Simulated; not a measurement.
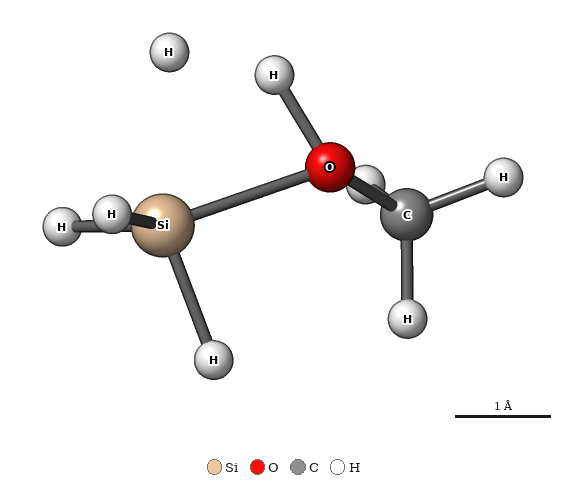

The structure as given in the input (ball-and-stick view, seen at a tilt). Bond lengths as drawn: C–H 1.10 Å, C–O 1.46 Å, H–O 1.14 Å, H–Si 1.50 to 1.52 Å and O–Si 1.91 Å.

**CH8OSi: molecular dynamics (part 1 of 3)**

- system: CH8OSi
- method: RKS BLYP-D4/6-31G*

It belongs to a series of runs on one base structure; here: dynamics from the highest image of the converged band.

### The program's output
```
Engine: dft, aarch64-unknown-linux-gnu
Functional definition: BLYP
  parameter beta = 0.0042
  parameter a = 0.04918
  parameter b = 0.132
  parameter c = 0.2533
  parameter d = 0.349
  exchange = b88_x(beta = beta)
  correlation = lyp_c(a = a, b = b, c = c, d = d)
876 factors; their error is unknown
mean field evaluation 1: about -11082.8534 eV, gradient 4.6e1 eV
mean field evaluation 2: about -11070.7124 eV, gradient 9.2e1 eV
mean field evaluation 4: about -11087.3736 eV, gradient 5.5e0 eV
mean field evaluation 8: about -11087.4386 eV, gradient 5.0e-2 eV
mean field evaluation 16: about -11087.3748 eV, gradient 4.6e-5 eV
mean field -11087.37477992 eV, -407.4535078696 hartree, gradient 4.6e-5 eV, S^2 0.000000; 0 other end points of the search recorded, 0 dependent functions left out
the calculation of the forces begins
reference -11087.37507693 eV, -407.4535187842 hartree; 18, 18 occupied and 47, 47 virtual orbitals, 876 factors
md step     0: t =     0.00 fs  T =   300.0 K  F+E_penalty+E_count = -11087.76124288 eV  E_kin = 0.349002 eV  conserved = -11087.41224088 eV  (25 SCF iters)
these checks for a lower state are left out or cut short: starts, cluster_reference, orbital_swaps, neighbouring_geometries, increment
876 factors; their error is unknown
mean field -11087.36263377 eV, -407.4530615066 hartree, gradient 1.8e-5 eV, S^2 0.000000; 0 other end points of the search recorded, 0 dependent functions left out
the calculation of the forces begins
reference -11087.36293141 eV, -407.4530724449 hartree; 18, 18 occupied and 47, 47 virtual orbitals, 876 factors
md step     1: t =     0.50 fs  T =   292.9 K  F+E_penalty+E_count = -11087.75286660 eV  E_kin = 0.340694 eV  conserved = -11087.41217287 eV  (28 SCF iters, 3 dispersion substeps)
[... from here on the SCF iterations and repeated set-up lines of each step are left out, up to the last step ...]
md step     2: t =     1.00 fs  T =   273.0 K  F+E_penalty+E_count = -11087.72939524 eV  E_kin = 0.317583 eV  conserved = -11087.41181212 eV  (28 SCF iters, 3 dispersion substeps)
md step     3: t =     1.50 fs  T =   245.3 K  F+E_penalty+E_count = -11087.69667325 eV  E_kin = 0.285420 eV  conserved = -11087.41125366 eV  (28 SCF iters, 3 dispersion substeps)
md step     4: t =     2.00 fs  T =   217.4 K  F+E_penalty+E_count = -11087.66364016 eV  E_kin = 0.252919 eV  conserved = -11087.41072098 eV  (28 SCF iters, 3 dispersion substeps)
md step     5: t =     2.50 fs  T =   196.2 K  F+E_penalty+E_count = -11087.63874768 eV  E_kin = 0.228297 eV  conserved = -11087.41045050 eV  (28 SCF iters, 3 dispersion substeps)
md step     6: t =     3.00 fs  T =   185.5 K  F+E_penalty+E_count = -11087.62637370 eV  E_kin = 0.215844 eV  conserved = -11087.41052956 eV  (28 SCF iters, 3 dispersion substeps)
md step     7: t =     3.50 fs  T =   184.5 K  F+E_penalty+E_count = -11087.62552131 eV  E_kin = 0.214686 eV  conserved = -11087.41083501 eV  (28 SCF iters, 3 dispersion substeps)
md step     8: t =     4.00 fs  T =   189.5 K  F+E_penalty+E_count = -11087.63162448 eV  E_kin = 0.220491 eV  conserved = -11087.41113396 eV  (28 SCF iters, 3 dispersion substeps)
md step     9: t =     4.50 fs  T =   196.7 K  F+E_penalty+E_count = -11087.64001870 eV  E_kin = 0.228774 eV  conserved = -11087.41124464 eV  (27 SCF iters, 3 dispersion substeps)
md step    10: t =     5.00 fs  T =   204.3 K  F+E_penalty+E_count = -11087.64877405 eV  E_kin = 0.237658 eV  conserved = -11087.41111598 eV  (28 SCF iters, 3 dispersion substeps)
md step    11: t =     5.50 fs  T =   213.9 K  F+E_penalty+E_count = -11087.65964796 eV  E_kin = 0.248841 eV  conserved = -11087.41080672 eV  (29 SCF iters, 3 dispersion substeps)
md step    12: t =     6.00 fs  T =   229.5 K  F+E_penalty+E_count = -11087.67736577 eV  E_kin = 0.266938 eV  conserved = -11087.41042795 eV  (29 SCF iters, 3 dispersion substeps)
md step    13: t =     6.50 fs  T =   256.0 K  F+E_penalty+E_count = -11087.70790219 eV  E_kin = 0.297786 eV  conserved = -11087.41011631 eV  (29 SCF iters, 3 dispersion substeps)
md step    14: t =     7.00 fs  T =   297.1 K  F+E_penalty+E_count = -11087.75570162 eV  E_kin = 0.345661 eV  conserved = -11087.41004032 eV  (30 SCF iters, 3 dispersion substeps)
md step    15: t =     7.50 fs  T =   352.2 K  F+E_penalty+E_count = -11087.82011388 eV  E_kin = 0.409770 eV  conserved = -11087.41034346 eV  (30 SCF iters, 3 dispersion substeps)
md step    16: t =     8.00 fs  T =   413.9 K  F+E_penalty+E_count = -11087.89256790 eV  E_kin = 0.481492 eV  conserved = -11087.41107636 eV  (29 SCF iters, 3 dispersion substeps)
md step    17: t =     8.50 fs  T =   476.7 K  F+E_penalty+E_count = -11087.96611721 eV  E_kin = 0.554513 eV  conserved = -11087.41160405 eV  (27 SCF iters, 3 dispersion substeps)
md step    18: t =     9.00 fs  T =   546.4 K  F+E_penalty+E_count = -11088.04872109 eV  E_kin = 0.635663 eV  conserved = -11087.41305796 eV  (28 SCF iters, 3 dispersion substeps)
md step    19: t =     9.50 fs  T =   604.4 K  F+E_penalty+E_count = -11088.11699867 eV  E_kin = 0.703136 eV  conserved = -11087.41386227 eV  (29 SCF iters, 3 dispersion substeps)
md step    20: t =    10.00 fs  T =   644.0 K  F+E_penalty+E_count = -11088.16208337 eV  E_kin = 0.749179 eV  conserved = -11087.41290428 eV  (29 SCF iters, 3 dispersion substeps)
md step    21: t =    10.50 fs  T =   681.9 K  F+E_penalty+E_count = -11088.20360980 eV  E_kin = 0.793248 eV  conserved = -11087.41036138 eV  (28 SCF iters, 3 dispersion substeps)
md step    22: t =    11.00 fs  T =   749.3 K  F+E_penalty+E_count = -11088.28080263 eV  E_kin = 0.871687 eV  conserved = -11087.40911521 eV  (28 SCF iters, 3 dispersion substeps)
md step    23: t =    11.50 fs  T =   859.6 K  F+E_penalty+E_count = -11088.41117422 eV  E_kin = 0.999959 eV  conserved = -11087.41121527 eV  (27 SCF iters, 3 dispersion substeps)
md step    24: t =    12.00 fs  T =   988.2 K  F+E_penalty+E_count = -11088.56389864 eV  E_kin = 1.149606 eV  conserved = -11087.41429252 eV  (28 SCF iters, 3 dispersion substeps)
md step    25: t =    12.50 fs  T =  1097.2 K  F+E_penalty+E_count = -11088.69186733 eV  E_kin = 1.276468 eV  conserved = -11087.41539902 eV  (28 SCF iters, 3 dispersion substeps)
md step    26: t =    13.00 fs  T =  1169.1 K  F+E_penalty+E_count = -11088.77454030 eV  E_kin = 1.360074 eV  conserved = -11087.41446640 eV  (28 SCF iters, 3 dispersion substeps)
md step    27: t =    13.50 fs  T =  1212.8 K  F+E_penalty+E_count = -11088.82379346 eV  E_kin = 1.410915 eV  conserved = -11087.41287822 eV  (27 SCF iters, 3 dispersion substeps)
md step    28: t =    14.00 fs  T =  1249.5 K  F+E_penalty+E_count = -11088.86569956 eV  E_kin = 1.453632 eV  conserved = -11087.41206736 eV  (28 SCF iters, 3 dispersion substeps)
md step    29: t =    14.50 fs  T =  1287.6 K  F+E_penalty+E_count = -11088.90955251 eV  E_kin = 1.497894 eV  conserved = -11087.41165852 eV  (28 SCF iters, 3 dispersion substeps)
md step    30: t =    15.00 fs  T =  1327.0 K  F+E_penalty+E_count = -11088.95469976 eV  E_kin = 1.543790 eV  conserved = -11087.41090955 eV  (28 SCF iters, 3 dispersion substeps)
md step    31: t =    15.50 fs  T =  1378.0 K  F+E_penalty+E_count = -11089.01376649 eV  E_kin = 1.603112 eV  conserved = -11087.41065485 eV  (28 SCF iters, 3 dispersion substeps)
md step    32: t =    16.00 fs  T =  1444.8 K  F+E_penalty+E_count = -11089.09179949 eV  E_kin = 1.680745 eV  conserved = -11087.41105460 eV  (27 SCF iters, 3 dispersion substeps)
md step    33: t =    16.50 fs  T =  1520.0 K  F+E_penalty+E_count = -11089.18013931 eV  E_kin = 1.768326 eV  conserved = -11087.41181339 eV  (28 SCF iters, 3 dispersion substeps)
md step    34: t =    17.00 fs  T =  1599.3 K  F+E_penalty+E_count = -11089.27303157 eV  E_kin = 1.860574 eV  conserved = -11087.41245721 eV  (28 SCF iters, 3 dispersion substeps)
md step    35: t =    17.50 fs  T =  1679.4 K  F+E_penalty+E_count = -11089.36811459 eV  E_kin = 1.953684 eV  conserved = -11087.41443026 eV  (27 SCF iters, 3 dispersion substeps)
md step    36: t =    18.00 fs  T =  1733.0 K  F+E_penalty+E_count = -11089.43271716 eV  E_kin = 2.016082 eV  conserved = -11087.41663528 eV  (28 SCF iters, 3 dispersion substeps)
md step    37: t =    18.50 fs  T =  1735.7 K  F+E_penalty+E_count = -11089.43586317 eV  E_kin = 2.019232 eV  conserved = -11087.41663149 eV  (26 SCF iters, 3 dispersion substeps)
md step    38: t =    19.00 fs  T =  1696.9 K  F+E_penalty+E_count = -11089.38644596 eV  E_kin = 1.974087 eV  conserved = -11087.41235915 eV  (28 SCF iters, 3 dispersion substeps)
md step    39: t =    19.50 fs  T =  1673.1 K  F+E_penalty+E_count = -11089.35373568 eV  E_kin = 1.946408 eV  conserved = -11087.40732736 eV  (27 SCF iters, 3 dispersion substeps)
md step    40: t =    20.00 fs  T =  1720.5 K  F+E_penalty+E_count = -11089.41022742 eV  E_kin = 2.001495 eV  conserved = -11087.40873221 eV  (27 SCF iters, 3 dispersion substeps)
md step    41: t =    20.50 fs  T =  1823.4 K  F+E_penalty+E_count = -11089.53591251 eV  E_kin = 2.121265 eV  conserved = -11087.41464748 eV  (28 SCF iters, 3 dispersion substeps)
md step    42: t =    21.00 fs  T =  1912.9 K  F+E_penalty+E_count = -11089.64317086 eV  E_kin = 2.225393 eV  conserved = -11087.41777766 eV  (28 SCF iters, 3 dispersion substeps)
md step    43: t =    21.50 fs  T =  1943.2 K  F+E_penalty+E_count = -11089.67754048 eV  E_kin = 2.260635 eV  conserved = -11087.41690519 eV  (28 SCF iters, 3 dispersion substeps)
md step    44: t =    22.00 fs  T =  1917.1 K  F+E_penalty+E_count = -11089.64485169 eV  E_kin = 2.230283 eV  conserved = -11087.41456876 eV  (28 SCF iters, 3 dispersion substeps)
md step    45: t =    22.50 fs  T =  1863.0 K  F+E_penalty+E_count = -11089.58006097 eV  E_kin = 2.167315 eV  conserved = -11087.41274596 eV  (28 SCF iters, 3 dispersion substeps)
md step    46: t =    23.00 fs  T =  1804.5 K  F+E_penalty+E_count = -11089.51091980 eV  E_kin = 2.099196 eV  conserved = -11087.41172357 eV  (28 SCF iters, 3 dispersion substeps)
md step    47: t =    23.50 fs  T =  1751.3 K  F+E_penalty+E_count = -11089.44811353 eV  E_kin = 2.037409 eV  conserved = -11087.41070465 eV  (28 SCF iters, 3 dispersion substeps)
md step    48: t =    24.00 fs  T =  1716.2 K  F+E_penalty+E_count = -11089.40678424 eV  E_kin = 1.996470 eV  conserved = -11087.41031377 eV  (28 SCF iters, 3 dispersion substeps)
md step    49: t =    24.50 fs  T =  1704.4 K  F+E_penalty+E_count = -11089.39353481 eV  E_kin = 1.982818 eV  conserved = -11087.41071688 eV  (27 SCF iters, 3 dispersion substeps)
md step    50: t =    25.00 fs  T =  1712.5 K  F+E_penalty+E_count = -11089.40382814 eV  E_kin = 1.992204 eV  conserved = -11087.41162442 eV  (28 SCF iters, 3 dispersion substeps)
md step    51: t =    25.50 fs  T =  1731.6 K  F+E_penalty+E_count = -11089.42831914 eV  E_kin = 2.014478 eV  conserved = -11087.41384142 eV  (28 SCF iters, 3 dispersion substeps)
md step    52: t =    26.00 fs  T =  1733.3 K  F+E_penalty+E_count = -11089.43309633 eV  E_kin = 2.016406 eV  conserved = -11087.41668987 eV  (28 SCF iters, 3 dispersion substeps)
md step    53: t =    26.50 fs  T =  1683.6 K  F+E_penalty+E_count = -11089.37648138 eV  E_kin = 1.958631 eV  conserved = -11087.41785076 eV  (28 SCF iters, 3 dispersion substeps)
md step    54: t =    27.00 fs  T =  1576.8 K  F+E_penalty+E_count = -11089.24899963 eV  E_kin = 1.834407 eV  conserved = -11087.41459277 eV  (27 SCF iters, 3 dispersion substeps)
md step    55: t =    27.50 fs  T =  1459.8 K  F+E_penalty+E_count = -11089.10682992 eV  E_kin = 1.698300 eV  conserved = -11087.40852942 eV  (28 SCF iters, 3 dispersion substeps)
md step    56: t =    28.00 fs  T =  1402.6 K  F+E_penalty+E_count = -11089.03915444 eV  E_kin = 1.631756 eV  conserved = -11087.40739809 eV  (27 SCF iters, 3 dispersion substeps)
md step    57: t =    28.50 fs  T =  1418.1 K  F+E_penalty+E_count = -11089.06227531 eV  E_kin = 1.649742 eV  conserved = -11087.41253294 eV  (28 SCF iters, 3 dispersion substeps)
md step    58: t =    29.00 fs  T =  1449.2 K  F+E_penalty+E_count = -11089.10226015 eV  E_kin = 1.685881 eV  conserved = -11087.41637891 eV  (27 SCF iters, 3 dispersion substeps)
md step    59: t =    29.50 fs  T =  1444.0 K  F+E_penalty+E_count = -11089.09577169 eV  E_kin = 1.679896 eV  conserved = -11087.41587565 eV  (28 SCF iters, 3 dispersion substeps)
md step    60: t =    30.00 fs  T =  1399.6 K  F+E_penalty+E_count = -11089.04156629 eV  E_kin = 1.628226 eV  conserved = -11087.41334025 eV  (28 SCF iters, 3 dispersion substeps)
md step    61: t =    30.50 fs  T =  1343.7 K  F+E_penalty+E_count = -11088.97430384 eV  E_kin = 1.563213 eV  conserved = -11087.41109104 eV  (28 SCF iters, 3 dispersion substeps)
md step    62: t =    31.00 fs  T =  1304.7 K  F+E_penalty+E_count = -11088.92778093 eV  E_kin = 1.517793 eV  conserved = -11087.40998782 eV  (28 SCF iters, 3 dispersion substeps)
md step    63: t =    31.50 fs  T =  1295.6 K  F+E_penalty+E_count = -11088.91674879 eV  E_kin = 1.507241 eV  conserved = -11087.40950768 eV  (28 SCF iters, 3 dispersion substeps)
md step    64: t =    32.00 fs  T =  1322.0 K  F+E_penalty+E_count = -11088.94772439 eV  E_kin = 1.537949 eV  conserved = -11087.40977583 eV  (28 SCF iters, 3 dispersion substeps)
md step    65: t =    32.50 fs  T =  1380.6 K  F+E_penalty+E_count = -11089.01690151 eV  E_kin = 1.606139 eV  conserved = -11087.41076280 eV  (28 SCF iters, 3 dispersion substeps)
md step    66: t =    33.00 fs  T =  1459.5 K  F+E_penalty+E_count = -11089.11015718 eV  E_kin = 1.697854 eV  conserved = -11087.41230344 eV  (28 SCF iters, 3 dispersion substeps)
md step    67: t =    33.50 fs  T =  1539.7 K  F+E_penalty+E_count = -11089.20596341 eV  E_kin = 1.791241 eV  conserved = -11087.41472201 eV  (28 SCF iters, 3 dispersion substeps)
md step    68: t =    34.00 fs  T =  1590.6 K  F+E_penalty+E_count = -11089.26760119 eV  E_kin = 1.850385 eV  conserved = -11087.41721658 eV  (28 SCF iters, 3 dispersion substeps)
md step    69: t =    34.50 fs  T =  1584.7 K  F+E_penalty+E_count = -11089.26105107 eV  E_kin = 1.843495 eV  conserved = -11087.41755630 eV  (28 SCF iters, 3 dispersion substeps)
md step    70: t =    35.00 fs  T =  1527.4 K  F+E_penalty+E_count = -11089.19032992 eV  E_kin = 1.776930 eV  conserved = -11087.41340029 eV  (28 SCF iters, 3 dispersion substeps)
md step    71: t =    35.50 fs  T =  1475.6 K  F+E_penalty+E_count = -11089.12424629 eV  E_kin = 1.716642 eV  conserved = -11087.40760381 eV  (29 SCF iters, 3 dispersion substeps)
md step    72: t =    36.00 fs  T =  1494.9 K  F+E_penalty+E_count = -11089.14706374 eV  E_kin = 1.739035 eV  conserved = -11087.40802912 eV  (28 SCF iters, 3 dispersion substeps)
md step    73: t =    36.50 fs  T =  1580.6 K  F+E_penalty+E_count = -11089.25276426 eV  E_kin = 1.838723 eV  conserved = -11087.41404171 eV  (27 SCF iters, 3 dispersion substeps)
md step    74: t =    37.00 fs  T =  1663.7 K  F+E_penalty+E_count = -11089.35321634 eV  E_kin = 1.935473 eV  conserved = -11087.41774351 eV  (27 SCF iters, 3 dispersion substeps)
md step    75: t =    37.50 fs  T =  1692.1 K  F+E_penalty+E_count = -11089.38556826 eV  E_kin = 1.968543 eV  conserved = -11087.41702560 eV  (28 SCF iters, 3 dispersion substeps)
md step    76: t =    38.00 fs  T =  1665.2 K  F+E_penalty+E_count = -11089.35163639 eV  E_kin = 1.937218 eV  conserved = -11087.41441830 eV  (27 SCF iters, 3 dispersion substeps)
md step    77: t =    38.50 fs  T =  1611.9 K  F+E_penalty+E_count = -11089.28718890 eV  E_kin = 1.875167 eV  conserved = -11087.41202145 eV  (28 SCF iters, 3 dispersion substeps)
md step    78: t =    39.00 fs  T =  1562.4 K  F+E_penalty+E_count = -11089.22809728 eV  E_kin = 1.817602 eV  conserved = -11087.41049495 eV  (27 SCF iters, 3 dispersion substeps)
md step    79: t =    39.50 fs  T =  1535.9 K  F+E_penalty+E_count = -11089.19638852 eV  E_kin = 1.786734 eV  conserved = -11087.40965447 eV  (28 SCF iters, 3 dispersion substeps)
md step    80: t =    40.00 fs  T =  1543.1 K  F+E_penalty+E_count = -11089.20475434 eV  E_kin = 1.795140 eV  conserved = -11087.40961387 eV  (27 SCF iters, 3 dispersion substeps)
md step    81: t =    40.50 fs  T =  1584.6 K  F+E_penalty+E_count = -11089.25378618 eV  E_kin = 1.843407 eV  conserved = -11087.41037968 eV  (27 SCF iters, 3 dispersion substeps)
md step    82: t =    41.00 fs  T =  1650.8 K  F+E_penalty+E_count = -11089.33251608 eV  E_kin = 1.920478 eV  conserved = -11087.41203804 eV  (28 SCF iters, 3 dispersion substeps)
md step    83: t =    41.50 fs  T =  1720.5 K  F+E_penalty+E_count = -11089.41617879 eV  E_kin = 2.001520 eV  conserved = -11087.41465919 eV  (28 SCF iters, 3 dispersion substeps)
md step    84: t =    42.00 fs  T =  1761.1 K  F+E_penalty+E_count = -11089.46575149 eV  E_kin = 2.048727 eV  conserved = -11087.41702456 eV  (28 SCF iters, 3 dispersion substeps)
md step    85: t =    42.50 fs  T =  1749.0 K  F+E_penalty+E_count = -11089.45120264 eV  E_kin = 2.034694 eV  conserved = -11087.41650815 eV  (28 SCF iters, 3 dispersion substeps)
md step    86: t =    43.00 fs  T =  1700.3 K  F+E_penalty+E_count = -11089.38953966 eV  E_kin = 1.977985 eV  conserved = -11087.41155439 eV  (27 SCF iters, 3 dispersion substeps)
md step    87: t =    43.50 fs  T =  1677.1 K  F+E_penalty+E_count = -11089.35822960 eV  E_kin = 1.950988 eV  conserved = -11087.40724189 eV  (28 SCF iters, 3 dispersion substeps)
md step    88: t =    44.00 fs  T =  1726.1 K  F+E_penalty+E_count = -11089.41827630 eV  E_kin = 2.008039 eV  conserved = -11087.41023746 eV  (28 SCF iters, 3 dispersion substeps)
md step    89: t =    44.50 fs  T =  1814.5 K  F+E_penalty+E_count = -11089.52709386 eV  E_kin = 2.110846 eV  conserved = -11087.41624829 eV  (28 SCF iters, 3 dispersion substeps)
md step    90: t =    45.00 fs  T =  1870.2 K  F+E_penalty+E_count = -11089.59400765 eV  E_kin = 2.175700 eV  conserved = -11087.41830773 eV  (27 SCF iters, 3 dispersion substeps)
md step    91: t =    45.50 fs  T =  1859.1 K  F+E_penalty+E_count = -11089.57924161 eV  E_kin = 2.162769 eV  conserved = -11087.41647274 eV  (27 SCF iters, 3 dispersion substeps)
md step    92: t =    46.00 fs  T =  1796.1 K  F+E_penalty+E_count = -11089.50306050 eV  E_kin = 2.089528 eV  conserved = -11087.41353214 eV  (27 SCF iters, 3 dispersion substeps)
md step    93: t =    46.50 fs  T =  1716.4 K  F+E_penalty+E_count = -11089.40799334 eV  E_kin = 1.996803 eV  conserved = -11087.41119036 eV  (27 SCF iters, 3 dispersion substeps)
```

Cost: the BLYP-D4/6-31G* dynamics run behind this (11 atoms in its input) took 6.6 min (wall time) on one thread of Arm Neoverse V1, with a peak memory of 0.12 GiB. Launch command: `dft run input.yaml --threads 1 --pin off --max-ram 2048MiB --backend cpu --events-out ev --progress --plain --runs-dir out`. The host was shared, so the time is rough. The program was a development build.
